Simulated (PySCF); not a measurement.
**Run report: CH8AsNSi, NMR shielding calculation**

The run: NMR shielding calculation of CH8AsNSi, SMILES C[AsH][SiH2]N. Method and program: GIAO PBE0/pcSseg-1 NMR shielding, non-relativistic, gas phase (PySCF 2.14.0).

The geometry comes from this level: GFN2-xTB. Figures and captions count atoms from 1; the log counts them from 0 in places.

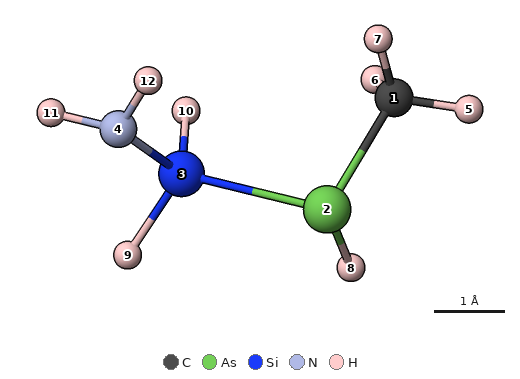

Figure 1. The structure as given in the input (ball-and-stick view, seen at a tilt; atoms are numbered from 1 in the order of the input). Bond lengths as drawn: As–C 1.98 Å, As–H 1.51 Å, As–Si 2.33 Å, C–H 1.09 Å, H–N 1.01 Å, H–Si 1.47 to 1.48 Å and N–Si 1.73 Å.

Results in brief

| quantity | value |
| --- | --- |
| outcome | converged |
| total energy | −2622.293606 hartree |
| HOMO | −6.97 eV |
| LUMO | 0.11 eV |
| dipole moment | 1.72 D |
| isotropic shielding, C | 185.6 ppm |
| isotropic shielding, As | 1800.5 ppm |
| isotropic shielding, Si | 367.0 ppm |
| isotropic shielding, N | 259.9 ppm |
| isotropic shielding, H | 26.1 to 31.8 ppm |
| hardware | 1 CPU thread, shared host |
| wall time | 11 s |
| peak memory | 0.83 GiB |

Notes

Settings chosen away from the usual ones: PBE0/pcSseg-1. Spin–orbit coupling is left out, which matters for the heavy atoms.

Input
```
{"job": {"kind": "nmr", "xc": "PBE0", "basis": "pcSseg-1", "pop": true}, "charge": 0, "multiplicity": 1}
C      1.939497     0.568575     0.258384
As     0.830185    -0.948844     0.884899
Si    -1.039619    -0.535834    -0.437158
N     -2.170244     0.255939     0.602449
H      2.984707     0.405792     0.523481
H      1.873672     0.713603    -0.818836
H      1.611953     1.484187     0.753226
H      1.378824    -1.919418    -0.131644
H     -1.746796    -1.744012    -0.876983
H     -0.728283     0.230876    -1.668437
H     -3.085639     0.475055     0.244872
H     -1.847058     1.013395     1.183849
```

The first line tells a small driver script what to run in PySCF; the rest is the geometry in Å.

Command:
```bash
OMP_NUM_THREADS=1 python <driver script> task.json out
```

Output
```
coarse grid: 43824 points
cycle   1  E = -2622.2340491097  dE = -7.317e-01  |g| = 7.999e-01  |ddm| = 3.104e+00
cycle   2  E = -2622.1990825712  dE =  3.497e-02  |g| = 7.599e-01  |ddm| = 9.077e-01
cycle   3  E = -2622.2876259783  dE = -8.854e-02  |g| = 1.631e-01  |ddm| = 6.824e-01
cycle   4  E = -2622.2934840603  dE = -5.858e-03  |g| = 3.215e-02  |ddm| = 1.535e-01
cycle   5  E = -2622.2935991018  dE = -1.150e-04  |g| = 6.101e-03  |ddm| = 2.201e-02
cycle   6  E = -2622.2936058035  dE = -6.702e-06  |g| = 1.638e-03  |ddm| = 9.255e-03
final grid: 90176 points
cycle   7  E = -2622.2936044410  dE =  5.404e-07  |g| = 2.275e-03  |ddm| = 4.769e-03
cycle   8  E = -2622.2936031704  dE =  1.271e-06  |g| = 3.260e-03  |ddm| = 5.535e-03
cycle   9  E = -2622.2936058707  dE = -2.700e-06  |g| = 1.179e-04  |ddm| = 2.956e-03
cycle  10  E = -2622.2936058754  dE = -4.765e-09  |g| = 3.115e-05  |ddm| = 2.326e-04
cycle  11  E = -2622.2936058756  dE = -1.592e-10  |g| = 1.963e-06  |ddm| = 2.915e-05
```

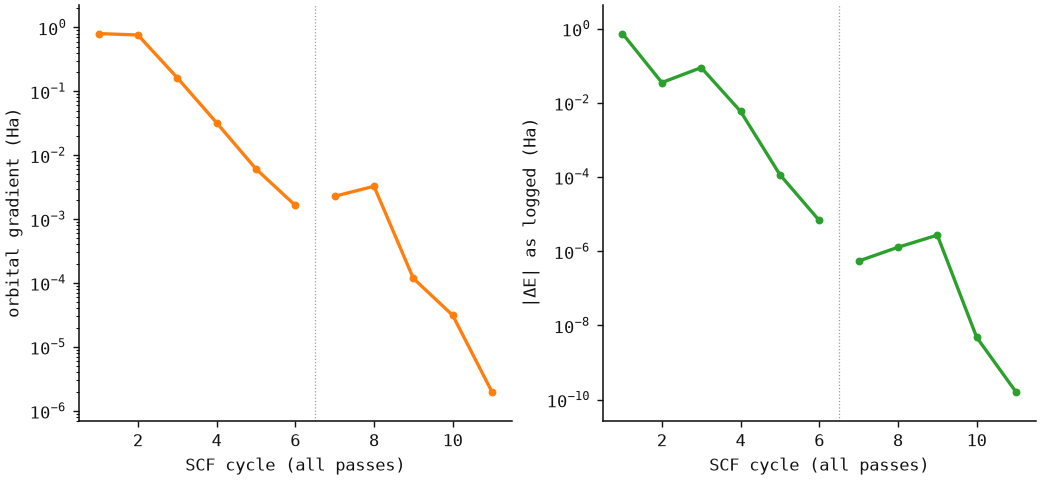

Figure 2. Convergence of the self-consistent field: orbital gradient and size of the energy change against the SCF cycle. The dotted line marks the change from a coarse to the final integration grid. The first 6 cycles use a coarse grid, the final grid takes over at cycle 7, and the field converges after 11 cycles in all.

```
converged SCF energy = -2622.2936058756

GIAO shielding tensors (ppm)
atom      isotropic    diamagn.    paramagn.     s11        s22        s33       span
  0 C      185.569     248.454     -62.884    176.193    186.520    193.995     17.802
  1 As    1800.467    2877.747   -1077.280   1682.283   1770.047   1949.070    266.787
  2 Si     366.964     879.163    -512.199    318.027    357.551    425.314    107.286
  3 N      259.861     316.568     -56.707    224.496    251.044    304.043     79.547
  4 H       30.620      28.561       2.058     24.480     27.539     39.840     15.360
  5 H       30.246      30.534      -0.288     24.030     28.100     38.609     14.579
  6 H       30.952      30.471       0.481     25.552     28.226     39.078     13.526
  7 H       29.202      30.067      -0.865     21.882     24.628     41.097     19.215
  8 H       26.443      28.878      -2.435     22.789     24.889     31.651      8.862
  9 H       26.101      29.720      -3.618     22.006     25.017     31.281      9.275
 10 H       31.683      29.344       2.339     23.295     26.977     44.779     21.484
 11 H       31.762      32.048      -0.286     23.590     30.445     41.252     17.661
```

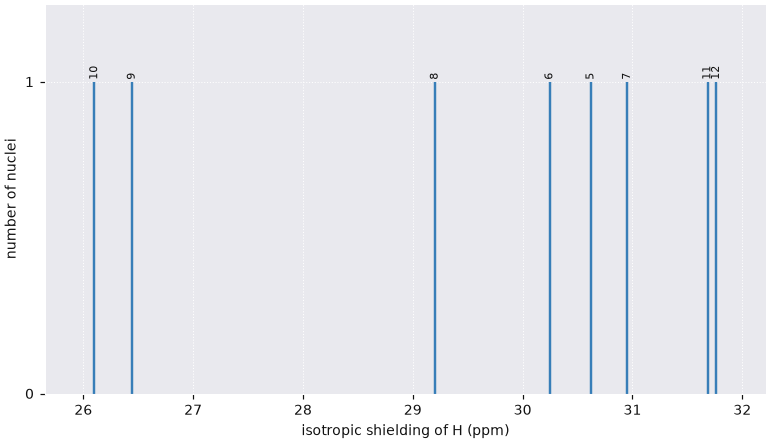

Figure 3. Isotropic shieldings of the hydrogen nuclei in this fixed geometry, labelled by atom number; shielding grows to the right, so chemical shift grows to the left. The least shielded is H10 (26.1 ppm), the most shielded H12 (31.8 ppm).

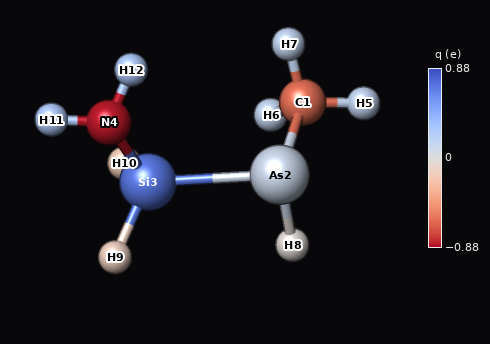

Figure 4. IAO charges, as the colour of each atom (ball-and-stick view, seen at a tilt; atoms are numbered from 1 in the order of the input). By element: C −0.60, As +0.10, Si +0.69, N −0.84 and H −0.17 to +0.26 e.

Hardware: one thread of AMD EPYC 7B13. The machine was shared with other jobs.
